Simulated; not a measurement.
# Single-point calculation of SiO2

System: SiO2 (slab, 6 atoms in the cell).
Method: DFT, PBE, dispersion d3bj, plane waves, PAW.

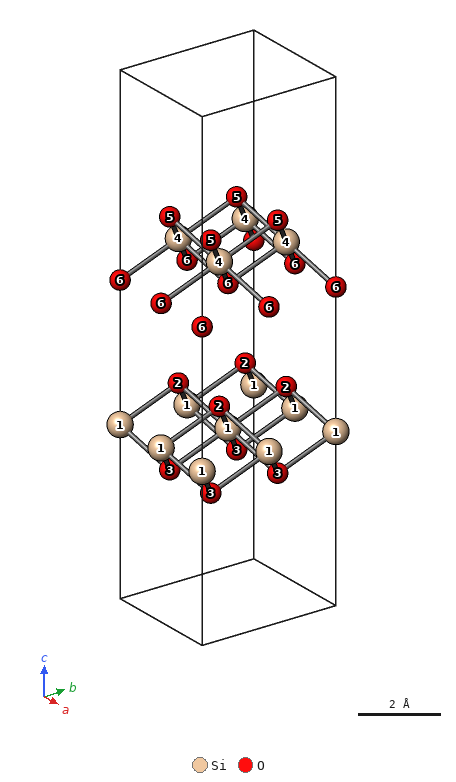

**Figure 1.** The structure (ball-and-stick view of the 2 × 2 repeat of the cell, with the vacuum cut short, seen slightly off an axis; atoms are numbered from 1 in the order of the input).

**What the run reported**

```csv
quantity,value
outcome,refused by the program
hardware,"1 thread of AMD EPYC (Zen 3), 192 GiB of memory available, shared host"
```

**Diagnosis**

A setting was made wrong on purpose: no occupation method (`scf.occupations`). The program refused the input: “YAML parse error: `scf.occupations.method` is required: fixed only where the cell keeps a band gap throughout the run, explicit beside scf.occupations.values (under evaluate: without them), else a smearing such as fermi_dirac (scf.occupations.width is optional; its entry in the input reference gives the default)”

**Input**
```yaml
crystal:
  lattice:
    - [2.6885339057, 0.0, 0.0]
    - [-1.3442669528, 2.3283386613, 0.0]
    - [0.0, 0.0, 39.9409046016]
  atoms:
    - { symbol: Si, position: [0.0, 0.0, 0.4426193137] }
    - { symbol: O, position: [0.3333333333, 0.6666666667, 0.4655290407] }
    - { symbol: O, position: [0.6666666667, 0.3333333333, 0.4196554337] }
    - { symbol: Si, position: [0.3333333333, 0.6666666667, 0.5573806863] }
    - { symbol: O, position: [0.6666666667, 0.3333333333, 0.5803445663] }
    - { symbol: O, position: [0.0, 0.0, 0.5344709593] }
  periodic: [true, true, false]
basis:
  ecutwfc: 420
kpoints:
  mp_grid: { grid: [12, 12, 1] }
hamiltonian:
  xc: pbe
  dispersion: d3bj
scf:
  max_iter: 80
output:
  forces: true
  eigenvalues: true
  stress: true
```

Command:
```bash
dft run input.yaml --threads 1 --pin off --max-ram 2560MiB --backend cpu --events-out ev --progress --plain --runs-dir out
```

**Log**
```
Error: YAML parse error: `scf.occupations.method` is required: fixed only where the cell keeps a band gap throughout the run, explicit beside scf.occupations.values (under evaluate: without them), else a smearing such as fermi_dirac (scf.occupations.width is optional; its entry in the input reference gives the default)
```

Time and hardware: the run behind this (6 atoms in its input) lasted 0.08 s of wall time on one thread of AMD EPYC 7R43 (Zen 3). The machine was shared, so the time is rough. The program was a development build.
